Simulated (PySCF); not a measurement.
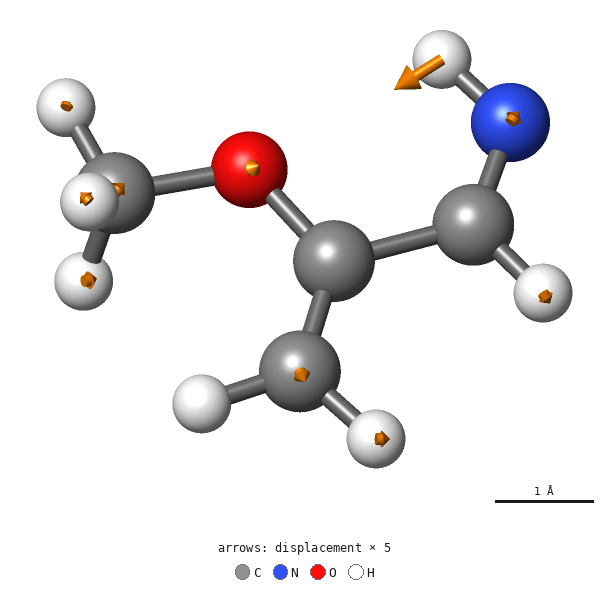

This is a relaxation of C4H7NO. The starting structure is drawn; orange arrows show the displacements, 5 times their true length. The two geometries are superimposed by the best rigid fit.

The picture is a ball-and-stick view, seen at a tilt.

The start comes from GFN2-xTB. Its atoms were then displaced at random by about 0.01 Å.

All numbers below come from PBE0-D3(BJ)/def2-SVP geometry optimisation, gas phase (PySCF). 

**Atoms of which element are displaced furthest, and by how much?**

Hydrogen: up to 0.12 Å, against 0.03 Å for oxygen.

**Describe the change and its energy.**

Over 7 geometry steps the energy falls by 0.163 eV. The largest move after the best rigid fit is that of an H atom, 0.12 Å. Largest moves by element: H 0.12 Å, O 0.03 Å, N 0.03 Å, C 0.03 Å. Some distances before and after: C–H 1.068 → 1.102 Å, H–N 1.000 → 1.028 Å, C–N 1.241 → 1.267 Å, C–C 1.318 → 1.344 Å. Bond angles that change, for instance: C–N–H 117.8° → 108.8°, H–C–H 114.0° → 117.7°, C–C–H 126.3° → 123.7°. The run took 34 s on 1 thread of AMD EPYC 7B13, with other jobs on the host.
